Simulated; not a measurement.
# How the atoms sit in Cd₃HgTe₄

Cd₃HgTe₄, cubic, space group P4̄3m (No. 215), with a = 6.494 Å. The picture shows the structure after relaxing cell and atoms with PBEsol.

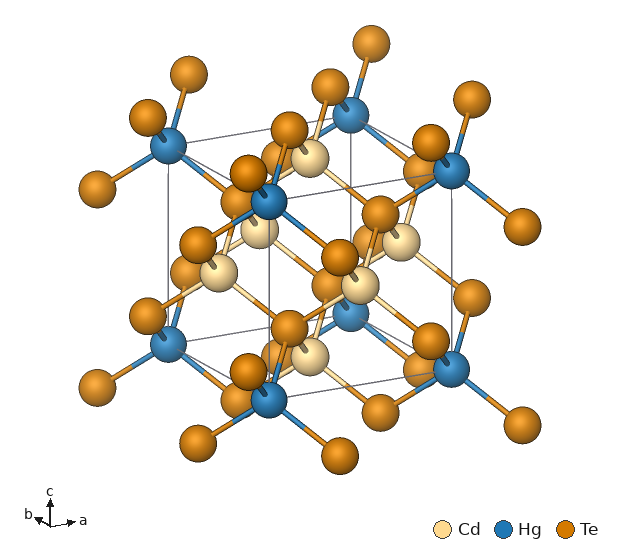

The frame is the conventional cell. Atoms beyond the cell are drawn where they complete the neighbours of those inside.

**By how many Te atoms is Cd surrounded, and in which shape?** Four Te, at the corners of a regular tetrahedron, 2.81 Å away.

**How many Te atoms surround each Hg, and how are they arranged?** Four Te, at the corners of a regular tetrahedron, 2.82 Å away.

**And seen from Te: to which atoms is it bound?** To three Cd and one Hg.

This arrangement was built for the calculation; it isn't taken from a measured crystal.

Measured cost: 56 s on 4 threads of Arm Neoverse V2, shared host (cell relaxation, PBEsol, Cd3HgTe4, 8 atoms, k-mesh 6×6×6, cutoff 420 eV).
